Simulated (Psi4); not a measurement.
**SrF (SMILES [F][Sr]) at UMP2/def2-QZVP (fitted SCF, core potential)**

What is the energy change on altering one bond length of SrF at UMP2/def2-QZVP (fitted SCF, core potential)? 

The results are computed with Psi4 1.11.

5 further runs of the same task are left out: 2 that didn't finish, 3 set aside as unsound or not needed.

**1. The system as given**

The species is SrF (2 atoms), meant as a doublet with charge 0. As SMILES, `[F][Sr]`. Geometry: a GFN2-xTB relaxation, a rough one for these elements and not checked as a minimum.

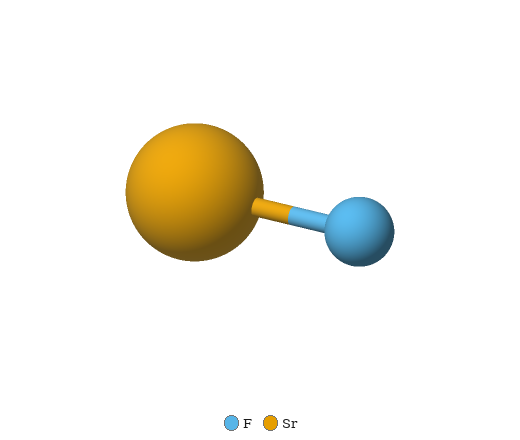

Viewed from a chosen angle; fluorine blue, strontium amber.

**2. A single-point energy at UMP2/def2-QZVP (fitted SCF, core potential)**

Input file calc.py:

```python
import psi4

psi4.set_memory('1600 MB')
psi4.set_num_threads(1)
psi4.set_output_file('fsr.out', False)

mol = psi4.geometry("""
0 2
F      0.000000     0.000000     0.000000
Sr     0.000000     0.000000     1.943020
units angstrom
no_reorient
no_com
""")

psi4.set_options(dict(basis='def2-QZVP', reference='uhf', scf_type='df', num_frozen_docc=1, mp2_type='conv'))

result, w = psi4.energy('mp2', return_wfn=True)
print(f'mp2 energy: {result:.10f} Eh')
for k, v in sorted(psi4.core.scalar_variables().items()):
    print(f'{k:45s} {v:18.10f}')
```

Launch:

```console
$ python calc.py
```

fsr.out:

```text
[...]
    !!!  WARNING: ECP capability is in beta. Please check occupations closely.  !!!
[...]
  Running in c2v symmetry.
[...]
  Nuclear repulsion =   24.511301458708608
[...]
  Multiplicity = 2
[...]
  Nalpha       = 10
  Nbeta        = 9
[...]
    Number of basis functions: 106
[...]
   @DF-UHF iter   1:  -129.79385708043779   -3.34588e-01   9.02131e-03 ADIIS/DIIS
[...]
   @DF-UHF iter  13:  -129.90498862430056   -5.17275e-12   7.42015e-09 DIIS
[...]
   @S^2 Observed:                7.504067286E-01
[...]
    Orbital Energies [Eh]
    ---------------------
    Alpha Occupied:
       1A1   -26.172218     2A1    -1.925878     3A1    -1.472992
       1B2    -1.070842     1B1    -1.070842     4A1    -1.054013
       2B2    -0.548927     2B1    -0.548927     5A1    -0.542238
       6A1    -0.184105
    Alpha Virtual:
       3B1     0.011257     3B2     0.011257     7A1     0.032274
       8A1     0.043605     1A2     0.066817     9A1     0.066817
       4B2     0.087563     4B1     0.087563    10A1     0.096484
       5B1     0.136334     5B2     0.136334    11A1     0.162728
       2A2     0.171155    12A1     0.171155     6B2     0.210393
[...]
  @DF-UHF Final Energy:  -129.90498862430056
   => Energetics <=
    Nuclear Repulsion Energy =             24.5113014587086084
    One-Electron Energy =                -239.8482859112735355
    Two-Electron Energy =                  85.4319958282643910
    Total Energy =                       -129.9049886243005290
  UHF NO Occupations:
  HONO-2 :    2 B2 1.9999392
  HONO-1 :    2 B1 1.9999392
[...]
 Multipole Moments:
 ------------------------------------------------------------------------------------
     Multipole            Electronic (a.u.)      Nuclear  (a.u.)        Total (a.u.)
 ------------------------------------------------------------------------------------
 L = 1.  Multiply by 2.5417464519 to convert [e a0] to [Debye]
 Dipole X            :          0.0000000            0.0000000            0.0000000
 Dipole Y            :          0.0000000            0.0000000            0.0000000
 Dipole Z            :        -35.8793228           36.7177566            0.8384337
 Magnitude           :                                                    0.8384337
[...]
	SCS-MP2 Total Energy (a.u.)        :  -130.40245690640867
	SOS-MP2 Total Energy (a.u.)        :  -130.35742739448122
	SCSN-MP2 Total Energy (a.u.)       :  -130.14274444727747
[...]
	SOS-PI-MP2 Total Energy (a.u.)     :  -130.43283385617798
[...]
	MP2 Total Energy (a.u.)            :  -130.41710946856676
[...]
```

Standard output:

```text
mp2 energy: -130.4171094686 Eh
CURRENT CORRELATION ENERGY                         -0.5121208443
CURRENT ENERGY                                   -130.4171094686
CURRENT REFERENCE ENERGY                         -129.9049886243
DD SOLVATION ENERGY                                 0.0000000000
HF KINETIC ENERGY                                 109.3816520751
HF POTENTIAL ENERGY                              -239.2866406994
HF TOTAL ENERGY                                  -129.9049886243
HF VIRIAL RATIO                                     2.1876305227
MP2 CORRELATION ENERGY                             -0.5121208443
MP2 DOUBLES ENERGY                                 -0.5121208443
MP2 OPPOSITE-SPIN CORRELATION ENERGY               -0.3770323085
MP2 SAME-SPIN CORRELATION ENERGY                   -0.1350885358
MP2 SINGLES ENERGY                                  0.0000000000
MP2 TOTAL ENERGY                                 -130.4171094686
NUCLEAR REPULSION ENERGY                           24.5113014587
ONE-ELECTRON ENERGY                              -239.8482859113
PCM POLARIZATION ENERGY                             0.0000000000
PE ENERGY                                           0.0000000000
SCF ITERATION ENERGY                             -129.9049886243
SCF ITERATIONS                                     13.0000000000
SCF TOTAL ENERGY                                 -129.9049886243
SCS(N)-MP2 CORRELATION ENERGY                      -0.2377558230
SCS(N)-MP2 TOTAL ENERGY                          -130.1427444473
SCS-MP2 CORRELATION ENERGY                         -0.4974682821
SCS-MP2 TOTAL ENERGY                             -130.4024569064
SCS-MP2-VDW CORRELATION ENERGY                     -0.5501456228
SCS-MP2-VDW TOTAL ENERGY                         -130.4551342471
SOS-MP2 CORRELATION ENERGY                         -0.4524387702
SOS-MP2 TOTAL ENERGY                             -130.3574273945
SOS-PI-MP2 CORRELATION ENERGY                      -0.5278452319
SOS-PI-MP2 TOTAL ENERGY                          -130.4328338562
TWO-ELECTRON ENERGY                                85.4319958283
```

Run time: 3.3 s. Hardware: 1 thread of INTEL XEON PLATINUM 8581C at 2.10GHz (Emerald Rapids), shared host; peak memory 0.29 GiB.

**3. The distorted shape, same level**

Input file input.in:

```
memory 1600 MB

molecule {
  0 2
  F      0.211897    -0.000060     0.045877
  Sr     0.073681    -0.135116     2.091712
  units angstrom
  no_reorient
  no_com
}

set globals {
  reference uhf
  scf_type df
  num_frozen_docc 1
  mp2_type conv
}

e_tot, wfn = energy('mp2/def2-QZVP', return_wfn=True)
print_variables()
```

Launch:

```console
$ psi4 input.in input.out -n 1
```

input.out:

```text
[...]
    !!!  WARNING: ECP capability is in beta. Please check occupations closely.  !!!
[...]
  Running in c1 symmetry.
[...]
  Nuclear repulsion =   23.176303849058293
[...]
  Multiplicity = 2
[...]
  Nalpha       = 10
  Nbeta        = 9
[...]
    Number of basis functions: 106
[...]
   @DF-UHF iter   1:  -129.80058051857577   -3.95425e-01   4.92067e-03 ADIIS/DIIS
[...]
   @DF-UHF iter  13:  -129.91257485220467   -9.94760e-12   5.95218e-09 DIIS
[...]
   @S^2 Observed:                7.503922306E-01
[...]
    Orbital Energies [Eh]
    ---------------------
    Alpha Occupied:
       1A    -26.156009     2A     -1.936737     3A     -1.442267
       4A     -1.082579     5A     -1.082579     6A     -1.066733
       7A     -0.529903     8A     -0.525653     9A     -0.525653
      10A     -0.190331
    Alpha Virtual:
      11A      0.009426    12A      0.009426    13A      0.030694
      14A      0.042532    15A      0.064772    16A      0.064772
      17A      0.086890    18A      0.086890    19A      0.098213
      20A      0.133316    21A      0.133316    22A      0.158537
      23A      0.165428    24A      0.165428    25A      0.200256
[...]
  @DF-UHF Final Energy:  -129.91257485220467
   => Energetics <=
    Nuclear Repulsion Energy =             23.1763038490582929
    One-Electron Energy =                -237.3063865581279686
    Two-Electron Energy =                  84.2175078568650122
    Total Energy =                       -129.9125748522046706
  UHF NO Occupations:
  HONO-2 :    8  A 1.9999400
  HONO-1 :    9  A 1.9999400
[...]
 Multipole Moments:
 ------------------------------------------------------------------------------------
     Multipole            Electronic (a.u.)      Nuclear  (a.u.)        Total (a.u.)
 ------------------------------------------------------------------------------------
 L = 1.  Multiply by 2.5417464519 to convert [e a0] to [Debye]
 Dipole X            :         -5.0709956            4.9962148           -0.0747808
 Dipole Y            :          2.4812717           -2.5543428           -0.0730711
 Dipole Z            :        -39.2009981           40.3078828            1.1068847
 Magnitude           :                                                    1.1118118
[...]
	SCS-MP2 Total Energy (a.u.)        :  -130.40922058913230
	SOS-MP2 Total Energy (a.u.)        :  -130.36448782016015
	SCSN-MP2 Total Energy (a.u.)       :  -130.14876387237769
[...]
	SOS-PI-MP2 Total Energy (a.u.)     :  -130.43980664815271
[...]
	MP2 Total Energy (a.u.)            :  -130.42336729908405
[...]
```

It took 6 s on 1 thread of INTEL XEON PLATINUM 8581C at 2.10GHz (Emerald Rapids), shared host; peak memory 0.74 GiB.

**4. Summary of results**

Level: UMP2/def2-QZVP (fitted SCF, core potential), 1 core orbital frozen.

```
                                                                   quantity          value
                                                  first shape: total energy  -130.41711 Eh
    first shape: HOMO energy (Hartree–Fock orbitals) (highest over α and β)       -5.01 eV
     first shape: LUMO energy (Hartree–Fock orbitals) (lowest over α and β)        0.08 eV
                    first shape: correlation energy (1 core orbital frozen)     -512.1 mEh
                             first shape: ⟨S²⟩ of the reference determinant          0.750
                                              distorted shape: total energy  -130.42337 Eh
distorted shape: HOMO energy (Hartree–Fock orbitals) (highest over α and β)       -5.18 eV
 distorted shape: LUMO energy (Hartree–Fock orbitals) (lowest over α and β)        0.01 eV
                distorted shape: correlation energy (1 core orbital frozen)     -510.8 mEh
                         distorted shape: ⟨S²⟩ of the reference determinant          0.750
         energy change with the F1–Sr2 bond stretched from 1.943 to 2.055 Å      -0.170 eV
```

In words: With the F1–Sr2 bond stretched from 1.943 to 2.055 Å the energy falls by 0.17 eV (3.9 kcal/mol). The first shape isn't relaxed at this level, so the change isn't measured from a minimum.
